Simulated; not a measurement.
# Decaying states in the gap of CsPbBr2F

A new crystal, CsPbBr2F: structure, gap and complex bands. It is built by putting F for part of the Br in the CsPbBr3 structure of space group Pm-3m, with the volume rescaled by atomic radii. The parent structure comes from the Materials Project.

Calculated with an electronic-structure code; PBE DFT, plane waves, PAW files, in the first sound run; inputs show where later runs differ.

The structure was built from a prototype and need not be the compound's stable phase.

**1. The structure**

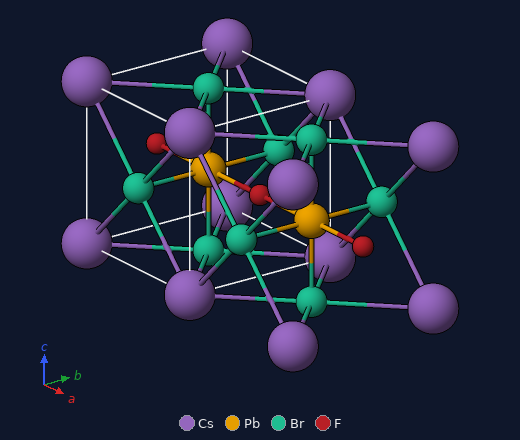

The starting structure, seen from a free direction (caesium purple, lead orange, bromine teal, fluorine red). 2×1×1 cells are drawn. Some periodic images of atoms are drawn too.

**2. Relaxing the new crystal**

The substituted atoms don't fit the parent's cell, so cell and atoms relax together. A small smearing keeps the run stable in case the gap closes on the way.

Contents of input.yaml:

```yaml
crystal:
  lattice:
    - [5.7211293845, 0.0, 0.0]
    - [0.0, 5.7211293845, 0.0]
    - [0.0, 0.0, 5.7211293845]
  atoms:
    - { symbol: Cs, position: [0.0, 0.0, 0.0] }
    - { symbol: Pb, position: [0.5, 0.5, 0.5] }
    - { symbol: Br, position: [0.5, 0.5, 0.0] }
    - { symbol: Br, position: [0.5, 0.0, 0.5] }
    - { symbol: F, position: [0.0, 0.5, 0.5] }
kpoints:
  mp_grid: { grid: [4, 4, 4] }
scf:
  occupations: { method: gaussian, width: 0.03 }
hamiltonian:
  xc: pbe
output:
  forces: true
  stress: true
relax:
  f_tol: 0.02
  max_steps: 60
  cell: {}
```

Started as:

```
> dft run input.yaml --threads 2 --pin off --max-ram 4096MiB --backend cpu --events-out ev --progress --plain --runs-dir out
```

Numbers of over 12 decimals in the logs are rounded to 6 here.

Output:

```text
Engine: dft, aarch64-unknown-linux-gnu
Pseudopotentials: kind: paw
Pseudopotential: Cs, paw, valence charge 9, recommended cutoff 420 eV (normal), Cs.paw
Pseudopotential: Pb, paw, valence charge 14, recommended cutoff 420 eV (normal), Pb.paw
Pseudopotential: Br, paw, valence charge 7, recommended cutoff 420 eV (normal), Br.paw
Pseudopotential: F, paw, valence charge 7, recommended cutoff 420 eV (normal), F.paw
Functional definition: PBE
  parameter kappa = 0.804
  parameter beta = 0.066725
  exchange = pbe_x(kappa = kappa, mu = beta*pi^2/3)
  correlation = pbe_c(beta = beta)
Crystal: 5 atoms, lattice volume = 187.260 Å³
Basis set: ecut = 420 eV, 3743 PW (Γ), exchange–correlation on 80×80×80 points (8 copies of the dense FFT grid, shifted against one another)
Bands: 27, of which v1, the nominal top of the filled ones, is band 22 counted from 1 (21 counted from 0)
Symmetry: 16 space group operations
Space group: P4/mmm (ITA 123), of the structure as read, at distance tolerance 5.7e-5 Å
k-points: 18 of 64
Non-local potential: Cs, projectors of the file, l = 0: 3, l = 1: 2, l = 2: 2, l = 3: 2
Non-local potential: Pb, projectors of the file, l = 0: 2, l = 1: 2, l = 2: 2, l = 3: 2
Non-local potential: Br, projectors of the file, l = 0: 2, l = 1: 2, l = 2: 2
Non-local potential: F, projectors of the file, l = 0: 2, l = 1: 2, l = 2: 1
PAW form: soft (Blöchl's): semilocal exchange-correlation on the pseudo side does not see the compensation charge
PAW one-centre angular grid: Cs, 194 points (default); XC on 64 Gauss nodes
PAW one-centre angular grid: Pb, 590 points (default); XC on 64 Gauss nodes
PAW one-centre angular grid: Br, 110 points (default); XC on 64 Gauss nodes
PAW one-centre angular grid: F, 110 points (default); XC on 64 Gauss nodes
Initial density: superposition of atomic densities (neutral atoms: chi_scale 0, normalization atom), corrected by the library's trained network
Initial wavefunctions: pseudopotential atomic-orbital guess
Functional: x = pbe(κ = 0.804, μ = 0.219515), c = pbe(β = 0.066725)
SCF iter   1: F=—  HF=-23956.826245 eV  |F-HF|=—  |Δ(HF+E_count)|=         —  Δρ=1.12e-3  dr2=3.35e-3  ethr=1.77e-3  ⟨swp⟩=7.8  Hψ=2652  notcnv=0
preconditioner: auto → Resta (q_TF=auto, 2.143 Å⁻¹)  ε∞=2.9  [insulator: Δε(μ)=1.534 eV  Ē_g=12.570 eV  σ=0.030 eV  W_gap=1.00  n_scr=26 (ndim 8)  ℏωp=17.2 eV  f_vac=0.110  D(μ)=0.00/eV (n_scr^D=0)  ε∞_Penn≈2.9]
SCF iter   2: F=—  HF=-23956.826061 eV  |F-HF|=—  |Δ(HF+E_count)|=   1.84e-4  Δρ=8.76e-4  dr2=1.06e-3  ethr=7.61e-6  ⟨swp⟩=2.2  Hψ=1077  notcnv=0  defer=15
SCF iter   3: F=—  HF=-23956.825976 eV  |F-HF|=—  |Δ(HF+E_count)|=   8.49e-5  Δρ=3.72e-4  dr2=4.28e-4  ethr=2.41e-6  ⟨swp⟩=2.1  Hψ=846  notcnv=0  defer=15
SCF iter   4: F=—  HF=-23956.825915 eV  |F-HF|=—  |Δ(HF+E_count)|=   6.04e-5  Δρ=9.06e-5  dr2=1.63e-5  ethr=9.72e-7  ⟨swp⟩=2.7  Hψ=759  notcnv=0  defer=15
SCF iter   5: F=—  HF=-23956.825862 eV  |F-HF|=—  |Δ(HF+E_count)|=   5.38e-5  Δρ=2.39e-5  dr2=1.59e-6  ethr=3.71e-8  ⟨swp⟩=2.3  Hψ=817  notcnv=0  defer=15
SCF iter   6: F=-23956.825863 eV  HF=-23956.825863 eV  |F-HF|=1.06e-7  |Δ(HF+E_count)|=   9.26e-7  Δρ=7.15e-6  dr2=9.76e-8  ethr=2.27e-10  ⟨swp⟩=4.0  Hψ=2296  notcnv=0
SCF 1 converged in 6 iterations: F = -23956.825863 eV  dr2 = 9.76e-8
  greatest PAW one-centre occupation: 0.982 electrons in one spin orbital (limit 2), on the Pb atom at site 1 (counted from 0), in its partial waves of l = 2
relax step   1: F+E_penalty+E_count = -23956.82586271 eV  Δ(F+E_penalty+E_count) = +0.000e0 eV  max|allowed force component| = 4.733e-30 eV/Å  Δτ_max = 0.0000 Å  P = +0.575 GPa  Ω = 187.260 Å³  (6 SCF iters, dr2 threshold 1.00e-7 eV, accepted)
Crystal: 5 atoms, lattice volume = 187.746 Å³
Basis set: ecut = 420 eV, 3671 PW (Γ), exchange–correlation on 80×80×80 points (8 copies of the dense FFT grid, shifted against one another)
Initial density: handed on by an earlier stage of this run
Initial wavefunctions: those handed on with the density
iter 1 solved again at ethr=3.08e-5 eV; its pass at ethr=3.10e-3 eV (dr2=1.36e-2 eV) is discarded
SCF iter   1: F=—  HF=-23957.208491 eV  |F-HF|=—  |Δ(HF+E_count)|=         —  Δρ=2.28e-3  dr2=1.39e-2  ethr=3.08e-5  ⟨swp⟩=2.2  Hψ=3574  notcnv=0
preconditioner: auto → Resta (q_TF=auto, 2.142 Å⁻¹)  ε∞=2.9  [insulator: Δε(μ)=2.013 eV  Ē_g=12.518 eV  σ=0.030 eV  W_gap=1.00  n_scr=30 (ndim 8)  ℏωp=17.1 eV  f_vac=0.107  D(μ)=0.00/eV (n_scr^D=0)  ε∞_Penn≈2.9]
SCF iter   2: F=—  HF=-23957.205573 eV  |F-HF|=—  |Δ(HF+E_count)|=   2.92e-3  Δρ=1.44e-3  dr2=4.68e-3  ethr=3.08e-5  ⟨swp⟩=2.1  Hψ=624  notcnv=0
SCF iter   3: F=—  HF=-23957.205393 eV  |F-HF|=—  |Δ(HF+E_count)|=   1.80e-4  Δρ=1.57e-3  dr2=3.65e-3  ethr=1.06e-5  ⟨swp⟩=2.0  Hψ=942  notcnv=0
SCF iter   4: F=—  HF=-23957.204613 eV  |F-HF|=—  |Δ(HF+E_count)|=   7.80e-4  Δρ=2.28e-4  dr2=1.06e-4  ethr=8.30e-6  ⟨swp⟩=2.0  Hψ=895  notcnv=0
SCF iter   5: F=—  HF=-23957.204706 eV  |F-HF|=—  |Δ(HF+E_count)|=   9.33e-5  Δρ=3.69e-5  dr2=4.74e-6  ethr=2.41e-7  ⟨swp⟩=2.0  Hψ=873  notcnv=0
SCF iter   6: F=-23957.204711 eV  HF=-23957.204711 eV  |F-HF|=2.69e-7  |Δ(HF+E_count)|=   4.29e-6  Δρ=8.30e-6  dr2=1.55e-7  ethr=1.14e-9  ⟨swp⟩=3.7  Hψ=2114  notcnv=0
SCF 2 converged in 6 iterations: F = -23957.204711 eV  dr2 = 1.55e-7
  greatest PAW one-centre occupation: 0.983 electrons in one spin orbital (limit 2), on the Pb atom at site 1 (counted from 0), in its partial waves of l = 2
relax step   2: F+E_penalty+E_count = -23957.20471079 eV  Δ(F+E_penalty+E_count) = -3.788e-1 eV  max|allowed force component| = 1.511e-29 eV/Å  Δτ_max = 0.0000 Å  P = -0.376 GPa  Ω = 187.746 Å³  energy of the carried Pulay correction = -6.182e-4 eV  (6 SCF iters, dr2 threshold 5.00e-7 eV, accepted)
Crystal: 5 atoms, lattice volume = 182.392 Å³
Basis set: ecut = 420 eV, 3569 PW (Γ), exchange–correlation on 80×80×80 points (8 copies of the dense FFT grid, shifted against one another)
iter 1 solved again at ethr=6.14e-5 eV; its pass at ethr=3.10e-3 eV (dr2=2.70e-2 eV) is discarded
SCF iter   1: F=—  HF=-23957.468570 eV  |F-HF|=—  |Δ(HF+E_count)|=         —  Δρ=2.86e-3  dr2=2.75e-2  ethr=6.14e-5  ⟨swp⟩=1.8  Hψ=3285  notcnv=0
preconditioner: auto → Resta (q_TF=auto, 2.153 Å⁻¹)  ε∞=2.9  [insulator: Δε(μ)=2.055 eV  Ē_g=12.581 eV  σ=0.030 eV  W_gap=1.00  n_scr=30 (ndim 8)  ℏωp=17.4 eV  f_vac=0.095  D(μ)=0.00/eV (n_scr^D=0)  ε∞_Penn≈2.9]
SCF iter   2: F=—  HF=-23957.462168 eV  |F-HF|=—  |Δ(HF+E_count)|=   6.40e-3  Δρ=2.34e-3  dr2=7.99e-3  ethr=6.14e-5  ⟨swp⟩=2.3  Hψ=951  notcnv=0
SCF iter   3: F=—  HF=-23957.460499 eV  |F-HF|=—  |Δ(HF+E_count)|=   1.67e-3  Δρ=7.29e-4  dr2=3.03e-3  ethr=1.82e-5  ⟨swp⟩=2.0  Hψ=989  notcnv=0  defer=3
SCF iter   4: F=—  HF=-23957.459598 eV  |F-HF|=—  |Δ(HF+E_count)|=   9.00e-4  Δρ=2.29e-4  dr2=1.05e-4  ethr=6.88e-6  ⟨swp⟩=2.3  Hψ=732  notcnv=0  defer=4
SCF iter   5: F=—  HF=-23957.459790 eV  |F-HF|=—  |Δ(HF+E_count)|=   1.92e-4  Δρ=4.18e-5  dr2=3.92e-6  ethr=2.39e-7  ⟨swp⟩=2.2  Hψ=800  notcnv=0  defer=8
SCF iter   6: F=-23957.459794 eV  HF=-23957.459794 eV  |F-HF|=3.54e-7  |Δ(HF+E_count)|=   3.13e-6  Δρ=1.06e-5  dr2=1.74e-7  ethr=1.14e-9  ⟨swp⟩=5.1  Hψ=2020  notcnv=0
SCF 3 converged in 6 iterations: F = -23957.459794 eV  dr2 = 1.74e-7
relax step   3: F+E_penalty+E_count = -23957.45979390 eV  Δ(F+E_penalty+E_count) = -2.551e-1 eV  max|allowed force component| = 5.483e-30 eV/Å  Δτ_max = 0.0000 Å  P = -0.208 GPa  Ω = 182.392 Å³  energy of the carried Pulay correction = +1.590e-3 eV  (6 SCF iters, dr2 threshold 5.00e-7 eV, accepted)
[...]
relax step   4: F+E_penalty+E_count = -23957.62160818 eV  Δ(F+E_penalty+E_count) = -1.618e-1 eV  max|allowed force component| = 3.929e-29 eV/Å  Δτ_max = 0.0000 Å  P = -0.603 GPa  Ω = 183.972 Å³  energy of the carried Pulay correction = +4.333e-4 eV  (6 SCF iters, dr2 threshold 5.00e-7 eV, accepted)
[...]
relax step   5: F+E_penalty+E_count = -23957.63165636 eV  Δ(F+E_penalty+E_count) = -1.005e-2 eV  max|allowed force component| = 5.128e-30 eV/Å  Δτ_max = 0.0000 Å  P = +0.385 GPa  Ω = 177.494 Å³  energy of the carried Pulay correction = +3.441e-3 eV  (6 SCF iters, dr2 threshold 5.00e-7 eV, accepted)
[...]
relax step   6: F+E_penalty+E_count = -23957.63720015 eV  Δ(F+E_penalty+E_count) = -5.544e-3 eV  max|allowed force component| = 6.074e-29 eV/Å  Δτ_max = 0.0000 Å  P = +0.007 GPa  Ω = 179.678 Å³  energy of the carried Pulay correction = +2.430e-3 eV  (5 SCF iters, dr2 threshold 5.00e-7 eV, accepted)
[...]
relax step   7: F+E_penalty+E_count = -23957.65278318 eV  Δ(F+E_penalty+E_count) = -1.558e-2 eV  max|allowed force component| = 6.043e-29 eV/Å  Δτ_max = 0.0000 Å  P = +0.132 GPa  Ω = 179.678 Å³  stress off target by 2.15e-1 GPa  SCF on the basis re-selected at this cell (its energy is not comparable with the rows above)  (7 SCF iters)
[...]
relax step   8: F+E_penalty+E_count = -23957.65325209 eV  Δ(F+E_penalty+E_count) = -4.689e-4 eV  max|allowed force component| = 5.769e-30 eV/Å  Δτ_max = 0.0000 Å  P = +0.013 GPa  Ω = 180.712 Å³  energy of the carried Pulay correction = -5.246e-4 eV  (6 SCF iters, dr2 threshold 1.16e-7 eV, accepted)
iter 1 solved again at ethr=1.42e-7 eV; its pass at ethr=3.10e-3 eV (dr2=6.24e-5 eV) is discarded
SCF iter   1: F=—  HF=-23957.653767 eV  |F-HF|=—  |Δ(HF+E_count)|=         —  Δρ=2.57e-5  dr2=1.77e-7  ethr=1.42e-7  ⟨swp⟩=4.1  Hψ=4055  notcnv=0
preconditioner: auto → Resta (q_TF=auto, 2.156 Å⁻¹)  ε∞=2.9  [insulator: Δε(μ)=2.048 eV  Ē_g=12.615 eV  σ=0.030 eV  W_gap=1.00  n_scr=30 (ndim 8)  ℏωp=17.5 eV  f_vac=0.090  D(μ)=0.00/eV (n_scr^D=0)  ε∞_Penn≈2.9]
SCF iter   2: F=—  HF=-23957.653776 eV  |F-HF|=—  |Δ(HF+E_count)|=   9.48e-6  Δρ=1.15e-5  dr2=7.07e-8  ethr=4.02e-10  ⟨swp⟩=2.7  Hψ=983  notcnv=0
SCF iter   3: F=—  HF=-23957.653777 eV  |F-HF|=—  |Δ(HF+E_count)|=   6.83e-7  Δρ=6.00e-6  dr2=8.95e-9  ethr=1.61e-10  ⟨swp⟩=2.0  Hψ=828  notcnv=0
SCF iter   4: F=—  HF=-23957.653777 eV  |F-HF|=—  |Δ(HF+E_count)|=   2.11e-7  Δρ=3.24e-7  dr2=1.88e-10  ethr=2.04e-11  ⟨swp⟩=2.0  Hψ=853  notcnv=0
SCF iter   5: F=-23957.653777 eV  HF=-23957.653777 eV  |F-HF|=5.46e-11  |Δ(HF+E_count)|=  2.62e-10  Δρ=1.10e-7  dr2=4.51e-11  ethr=1.00e-12  ⟨swp⟩=5.2  Hψ=1885  notcnv=0
SCF 9 converged in 5 iterations: F = -23957.653777 eV  dr2 = 4.51e-11
relax step   9: F+E_penalty+E_count = -23957.65377711 eV  Δ(F+E_penalty+E_count) = -5.250e-4 eV  max|allowed force component| = 1.475e-29 eV/Å  Δτ_max = 0.0000 Å  P = +0.019 GPa  Ω = 180.712 Å³  stress off target by 2.76e-2 GPa  SCF on the basis re-selected at this cell (its energy is not comparable with the rows above)  (5 SCF iters)
basis re-selected at this cell: Δ(F+E_penalty+E_count) = -5.250e-4 eV, ΔP = +0.006 GPa vs the last step (what re-selecting the basis moved, of the pressure what is left beyond the Pulay correction that the steps carried, after the strain that the cell walked since its last selection, with what the two solves' SCF thresholds leave and, on support functions, any second-order correction that the steps lacked; it is no m [...]
SCF converged after 5 iterations
Free energy (F): -23957.653777 eV
Harris-Foulkes:  -23957.653777 eV  (|F-HF|=5.46e-11)
Internal energy: -23957.653777 eV  (E = F + TS)
E sigma→0 (E₀):  -23957.653777 eV
Fermi energy:    4.430110 eV
--- Per-component energies (eV) ---
  E_band       = -259.269780
  E_kinetic    = 900.410765
  E_local      = -3186.846662  (includes V_loc(G=0)·N_el)
  E_nonlocal   = 594.106128
  E_hartree    = 1220.275098
  E_xc         = -1004.639263
  E_vxc        = -568.775287  (∫ρ·V_xc dr)
  E_paw        = -20162.574330  (= ΣΔE_a)
  E_vpaw       = -438.716998  (= ΣTr[D̂ρ^β])
  E_aug_tail   = 0.002095  (compensation charges beyond the density's cutoff)
  E_ewald      = -2318.387608
  E_smearing   = -0.000000  (= −TS)
  E_closure    = -0.000000  (closes the sum)
  Σ components = -23957.653777   (vs F -23957.653777, Δ=0.00e0)
--- Forces (eV/Å), atoms counted from 1 ---
  atom   1  Cs     0.00000000     0.00000000     0.00000000
  atom   2  Pb     0.00000000     0.00000000     0.00000000
  atom   3  Br     0.00000000     0.00000000     0.00000000
  atom   4  Br     0.00000000     0.00000000     0.00000000
  atom   5  F      0.00000000     0.00000000     0.00000000
  max |Σ_I F_I| component: 2.09e-29 eV/Å
--- Stress (GPa, compression-positive) ---
        0.000570       0.000000       0.000000
        0.000000       0.027585       0.000000
        0.000000       0.000000       0.027585
  P = ⅓ Tr σ = 0.0186 GPa (0.186 kbar)
--- Relaxed structure (7 steps of the walk, 7 accepted, 2 SCFs on fresh bases) ---
  F+E_penalty+E_count = -23957.65377711 eV   max|allowed force component| = 1.475e-29 eV/Å   (the final SCF, on the basis selected at the relaxed cell)
  cell:  # Å, volume = 180.7117 Å³
    - [4.791515, 0, 0.0]
    - [0, 6.141250, 0.0]
    - [0.0, 0.0, 6.141250]
  atoms:
    - { symbol: Cs, position: [0, 0, 0.0] }
    - { symbol: Pb, position: [0.5, 0.5, 0.5] }
    - { symbol: Br, position: [0.5, 0.5, 0.0] }
    - { symbol: Br, position: [0.5, 0, 0.5] }
    - { symbol: F, position: [0, 0.5, 0.5] }
```

It took 21 s on 2 threads of Arm Neoverse V2, shared host; peak memory 0.49 GiB; 40 s of CPU time.

Step by step:

| step | energy less that of the first step (eV) | largest force component (eV/Å) | pressure (GPa) | volume (Å³) |
| --- | --- | --- | --- | --- |
| 1 | 0.0000 | 0.0000 | 0.57 | 187.26 |
| 2 | -0.3788 | 0.0000 | -0.38 | 187.75 |
| 3 | -0.6339 | 0.0000 | -0.21 | 182.39 |
| 4 | -0.7957 | 0.0000 | -0.60 | 183.97 |
| 5 | -0.8058 | 0.0000 | 0.38 | 177.49 |
| 6 | -0.8113 | 0.0000 | 0.01 | 179.68 |
| 7* | -0.8269 | 0.0000 | 0.13 | 179.68 |
| 8 | -0.8274 | 0.0000 | 0.01 | 180.71 |
| 9* | -0.8279 | 0.0000 | 0.02 | 180.71 |

Relaxation steps marked * repeat the geometry before them on a plane-wave basis chosen anew for their cell, so energy and pressure can jump there.

Forces are held to the 16 operations that the run works with; a distortion that breaks them can't arise in this run.

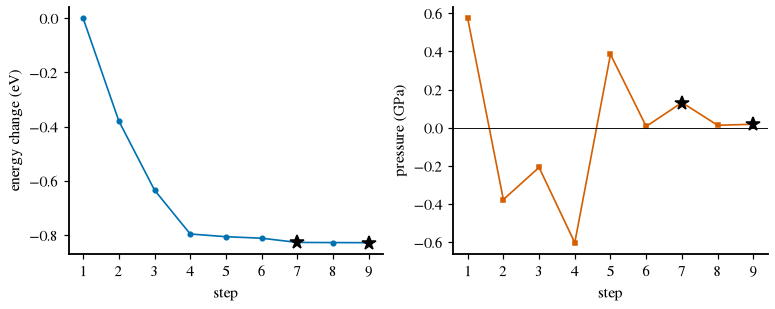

Energy and pressure along the relaxation. Stars mark steps on a basis chosen anew.

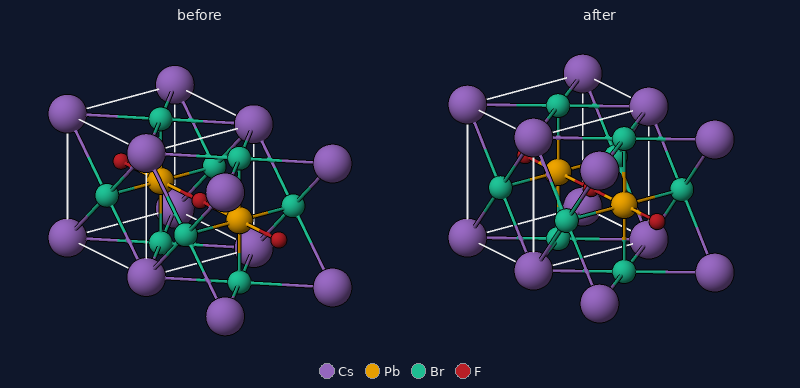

Before and after, at one scale.

```csv
cell as run,before,after,change
a (Å),5.721,4.792,-16.2 %
b (Å),5.721,6.141,+7.3 %
c (Å),5.721,6.141,+7.3 %
volume (Å³/atom),37.45,36.14,-3.5 %
```

The relaxed structure:

```xyz
5
Lattice="4.7915 0.0000 0.0000 0.0000 6.1412 0.0000 0.0000 0.0000 6.1412" Properties=species:S:1:pos:R:3 pbc="T T T"
Cs    0.0000    0.0000    0.0000
Pb    2.3958    3.0706    3.0706
Br    2.3958    3.0706    0.0000
Br    2.3958    0.0000    3.0706
F     0.0000    3.0706    3.0706
```

Numbers from this step:

```yaml
free_energy: -23957.6538 eV
fermi_energy: 4.430 eV
pressure: 0.01858 GPa
```

The largest force component on a free atom ends at 1.5e-29 eV/Å.

**3. Band edges**

The energy window and the wavevectors of the next steps follow from the band edges, so these are searched first, off the mesh as well.

Contents of input.yaml:

```yaml
crystal:
  lattice:
    - [4.7915147362, 0.0, 0.0]
    - [0.0, 6.1412495992, 0.0]
    - [0.0, 0.0, 6.1412495992]
  atoms:
    - { symbol: Cs, position: [0.0, 0.0, 0.0] }
    - { symbol: Pb, position: [0.5, 0.5, 0.5] }
    - { symbol: Br, position: [0.5, 0.5, 0.0] }
    - { symbol: Br, position: [0.5, 0.0, 0.5] }
    - { symbol: F, position: [0.0, 0.5, 0.5] }
kpoints:
  mp_grid: { grid: [4, 4, 4] }
  band_path: { path: [VBM, CBM], npoints: 30 }
scf:
  occupations: { method: fixed }
hamiltonian:
  xc: pbe
output:
  eigenvalues: true
  write_potential: true
  write_density: true
  volumetric_format: npy
```

Output:

```text
[...]
Crystal: 5 atoms, lattice volume = 180.712 Å³
Basis set: ecut = 420 eV, 3485 PW (Γ)
Bands: 27, of which v1, the nominal top of the filled ones, is band 22 counted from 1 (21 counted from 0)
Symmetry: 16 space group operations
[...]
k-points: 18 of 64
[...]
SCF iter   1: F=—  HF=-23957.653128 eV  |F-HF|=—  |Δ(HF+E_count)|=         —  Δρ=1.06e-3  dr2=2.39e-3  ethr=1.77e-3  ⟨swp⟩=5.0  Hψ=1902  notcnv=0  defer=49
[...]
SCF iter   6: F=-23957.653857 eV  HF=-23957.653857 eV  |F-HF|=6.34e-8  |Δ(HF+E_count)|=   2.71e-6  Δρ=6.56e-6  dr2=9.67e-8  ethr=2.27e-10  ⟨swp⟩=9.9  Hψ=2707  notcnv=0
SCF 1 converged in 6 iterations: F = -23957.653857 eV  dr2 = 9.67e-8
[...]
NSCF: frozen V_eff on 40 k-points
[...]
SCF converged after 6 iterations
Free energy (F): -23957.653857 eV
[...]
Internal energy: -23957.653857 eV  (E = F + TS)
E sigma→0 (E₀):  -23957.653857 eV
Fermi energy:    3.406284 eV
[...]
--- Band table (eV; the first three rows and the last of 18) ---
  k-point 0: bands = [... 18 lower, 1.5907, 1.5907, 1.6724, 1.7741, 6.8950, 7.7491, 8.4154, 8.5588, ... 1 higher]
  k-point 1: bands = [... 18 lower, 1.5145, 1.5702, 1.6601, 1.7394, 7.1826, 7.6263, 8.1841, 8.3312, ... 1 higher]
  k-point 2: bands = [... 18 lower, 1.4328, 1.6400, 1.7135, 2.0973, 6.1121, 7.9028, 8.2814, 8.4254, ... 1 higher]
  k-point 17: bands = [... 18 lower, 1.5641, 1.5641, 1.8293, 3.4063, 5.4543, 5.4543, 6.0501, 8.7362, ... 1 higher]
```

Wall time 9.8 s (2 threads); peak memory 0.44 GiB; 19 s of CPU time.

Numbers from this step:

```yaml
free_energy: -23957.6539 eV
fermi_energy: 3.406 eV
gap_on_the_k_mesh: 2.048 eV
gap_on_path: 2.048 eV, by band count; negative where bands overlap
direct_gap_on_path: 2.048 eV
edge_places_on_path: 0, 0 1/A along the path
```

Levels at VBM (eV): -7.83, -7.83, -2.94, -2.94, -2.64, -2.29, -1.93, -1.84, -1.84, -1.58, 0.00, 2.05, 2.05, 2.64, 5.33, 5.33.

The searched edges give 2.05 eV, as on the mesh.

(Part 1 of 3 ends here.)

[Logs are printed without paths, hosts, clocks, repeated set-up lines and the standing remarks that a program may print on its own settings, such as how far it seeks lower states.]

[Hosts, paths, dates, database ids (printed as entryN), source tags and the programs' standing remarks are cut or masked in the printed files.]

[New means built here by substitution; the compound itself may be known and measured.]
